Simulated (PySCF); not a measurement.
**Excited-state calculation of CH7BF3NSi2**

System: CH7BF3NSi2, SMILES BN([SiH3])[SiH2]C(F)(F)F.
Method: TDDFT BLYP/6-311G**, vertical, gas phase, core orbitals frozen in the response (PySCF 2.14.0).

The geometry comes from this level: GFN2-xTB. It belongs to a series of runs on one base structure; here: BLYP/6-311G**; 12 states; guess huckel; aux def2-qzvpp-jkfit.

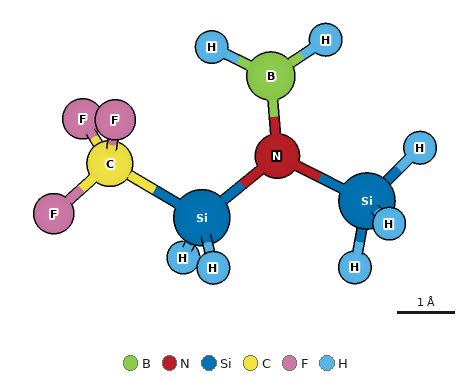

Fig. 1: The structure as given in the input (ball-and-stick view, seen at a tilt). Bond lengths as drawn: B–H 1.17 Å, B–N 1.42 Å, C–F 1.34 to 1.35 Å, C–Si 1.94 Å, H–Si 1.46 Å and N–Si 1.73 to 1.77 Å.

**The input**
```
{"job": {"kind": "uv", "xc": "BLYP", "basis": "6-311G**", "nstates": 12, "ntriplets": 5, "tda": false, "scf": {"guess": "huckel", "aux": "def2-qzvpp-jkfit"}}, "charge": 0, "multiplicity": 1}
B     -0.361302     0.712171     1.536047
N     -0.667359     0.195198     0.252339
Si    -2.298436     0.344360    -0.428119
Si     0.473794    -0.592850    -0.786766
C      2.277198    -0.428349    -0.100239
F      3.150758    -0.952259    -0.991177
F      2.680665     0.840229     0.095850
F      2.503632    -1.084421     1.051608
H      0.719498     0.622981     1.966737
H     -1.210511     1.223502     2.155889
H     -2.569638    -0.931202    -1.091343
H     -3.230267     0.594927     0.662884
H     -2.260940     1.439644    -1.397875
H      0.544284     0.060668    -2.094274
H      0.244209    -2.036609    -0.853476
```

The first line tells a small driver script what to run in PySCF; the rest is the geometry in Å.

Machine: 1 CPU thread, shared host.

Command:
```bash
OMP_NUM_THREADS=1 python <driver script> task.json out
```

**The program's output**
```
final grid: 129680 points
cycle   1  E = -991.7817416310  dE =  6.189e+00  |g| = 6.644e+00  |ddm| = 5.865e+00
cycle   2  E = -987.5802574371  dE =  4.201e+00  |g| = 8.017e+00  |ddm| = 1.808e+01
cycle   3  E = -1000.1555378898  dE = -1.258e+01  |g| = 1.269e+00  |ddm| = 1.723e+01
cycle   4  E = -1000.2772977136  dE = -1.218e-01  |g| = 1.120e+00  |ddm| = 1.532e+00
cycle   5  E = -1000.4994174238  dE = -2.221e-01  |g| = 3.935e-01  |ddm| = 8.528e-01
cycle   6  E = -1000.5267746213  dE = -2.736e-02  |g| = 1.634e-01  |ddm| = 3.556e-01
cycle   7  E = -1000.5326489237  dE = -5.874e-03  |g| = 3.402e-02  |ddm| = 1.469e-01
cycle   8  E = -1000.5328127755  dE = -1.639e-04  |g| = 1.721e-02  |ddm| = 2.228e-02
cycle   9  E = -1000.5328531015  dE = -4.033e-05  |g| = 8.874e-03  |ddm| = 1.186e-02
cycle  10  E = -1000.5328644183  dE = -1.132e-05  |g| = 2.352e-03  |ddm| = 6.596e-03
cycle  11  E = -1000.5328657058  dE = -1.288e-06  |g| = 3.769e-04  |ddm| = 2.189e-03
cycle  12  E = -1000.5328657356  dE = -2.979e-08  |g| = 1.435e-04  |ddm| = 4.719e-04
cycle  13  E = -1000.5328657418  dE = -6.171e-09  |g| = 3.080e-05  |ddm| = 1.717e-04
cycle  14  E = -1000.5328657420  dE = -1.701e-10  |g| = 1.622e-05  |ddm| = 3.687e-05
converged SCF energy = -1000.5328657420

Static polarisability (au): isotropic 79.967, principal 65.760 85.353 88.789

Singlet excitations
state   eV       nm        f      main configurations
  1   6.2559    198.2   0.00022   H-1->L 0.94
  2   6.4384    192.6   0.00556   H->L+1 0.54, H-2->L 0.33, H->L 0.10
  3   6.4678    191.7   0.00219   H-2->L 0.47, H->L+1 0.44
  4   6.5664    188.8   0.01761   H-1->L+1 0.95
  5   6.7418    183.9   0.10222   H->L 0.70, H-2->L 0.12
  6   6.8641    180.6   0.00175   H-2->L+1 0.95
  7   6.8936    179.9   0.01700   H->L+2 0.91
  8   6.9893    177.4   0.01514   H-1->L+2 0.91
  9   7.4809    165.7   0.04647   H-2->L+2 0.80, H-4->L 0.10
 10   7.5182    164.9   0.00330   H-3->L 0.95
 11   7.5720    163.7   0.03898   H-4->L 0.85, H-2->L+2 0.10
 12   7.6700    161.6   0.00231   H->L+3 0.97

Triplet excitations (Tamm-Dancoff, eV): 5.5334 5.7729 6.2207 6.3920 6.3986
```

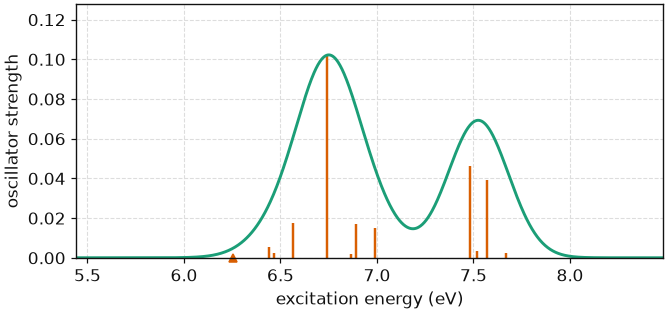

Fig. 2: Computed excitations as sticks (degenerate states added up, dark ones marked on the axis), with a Gaussian envelope of 0.35 eV full width at half maximum, scaled to the tallest. Of the 12 states the lowest lies at 6.26 eV (f = 0.000); the strongest line is at 6.74 eV, or 184 nm (f = 0.102).

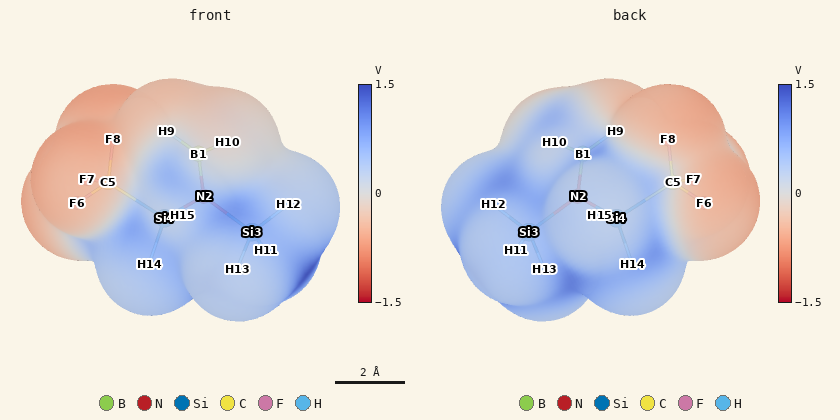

Fig. 3: The electrostatic potential painted on the density surface at 0.001 e/bohr³, seen at a tilt and from behind; red is negative and blue positive. Its dipole moment is 3.04 D.

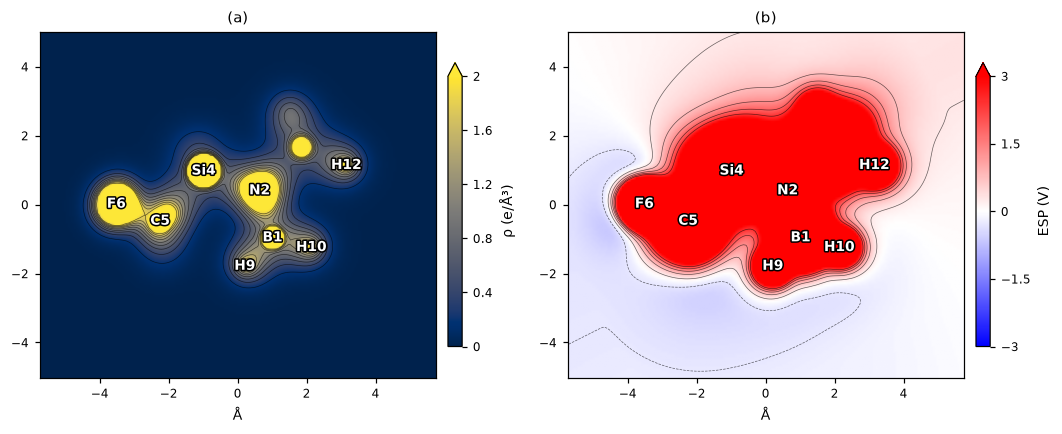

Fig. 4: (a) total electron density; (b) molecular electrostatic potential on the plane of atoms Si4, C5 and F6. Atoms in the plane: B, N, Si, C, F and H. B–N (1.42 Å): ρ is about 1.8 e/Å³ halfway. Si–N (1.73 Å): ρ is about 1.1 e/Å³ halfway. C–Si (1.94 Å): ρ at the midpoint is about 0.93 e/Å³. B–H (1.17 Å): ρ is about 1.3 e/Å³ halfway.

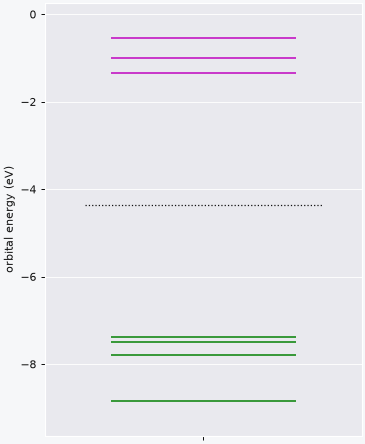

Fig. 5: Orbital energies near the frontier; the dotted line parts filled from empty levels, and levels within 0.02 eV of each other stand side by side. Highest filled −7.38 eV, lowest empty −1.35 eV, 6.03 eV apart.

**Summary**

| quantity | value |
| --- | --- |
| outcome | converged |
| total energy | −1000.532866 hartree |
| HOMO | −7.38 eV |
| LUMO | −1.35 eV |
| dipole moment | 3.04 D |
| mean polarisability | 79.97 a.u. |
| lowest singlet excitation | 6.26 eV |
| wall time | 43 s |
| peak memory | 0.74 GiB |

Settings chosen away from the usual ones: BLYP/6-311G**; 12 states; guess huckel; aux def2-qzvpp-jkfit.

Hardware: one thread of Arm Neoverse V2. The machine was shared with other jobs.
